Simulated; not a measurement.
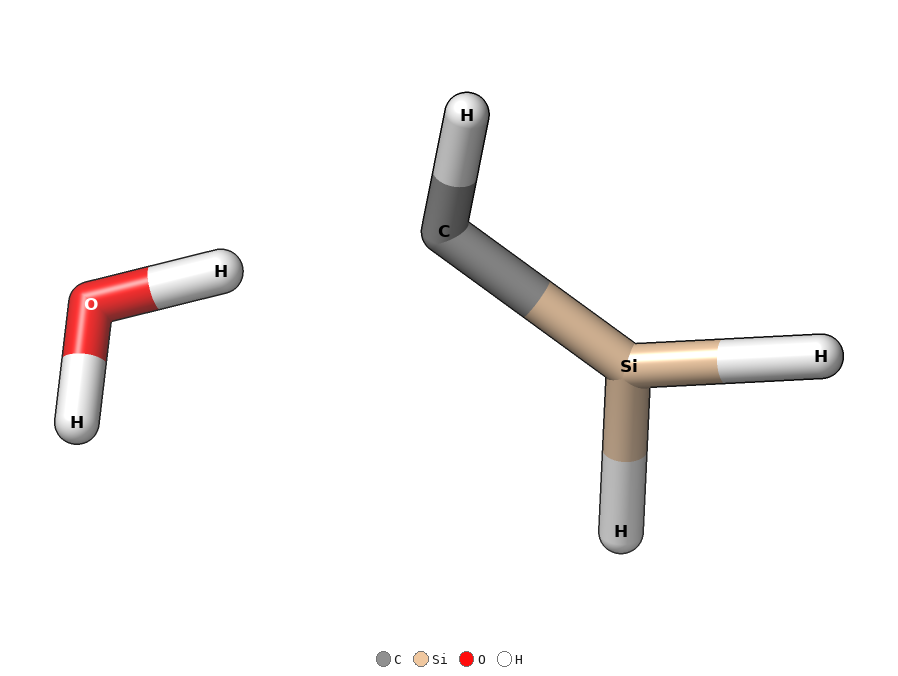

The species has charge −1 and is a spin singlet. The geometry was computed by an optimisation with PBE0-D4/def2-TZVPD. No frequency run is at hand to confirm it as a minimum. Method: RKS r2SCAN-D4/def2-TZVPPD.

Question: Estimate the dispersion correction.

Answer: −3.3 kJ/mol.

The r2SCAN-D4/def2-TZVPPD run behind this (8 atoms in its input) needed 1.9 s of wall time on 2 threads of Intel Xeon 6975P-C. The host was shared with other jobs. The program was a development build.
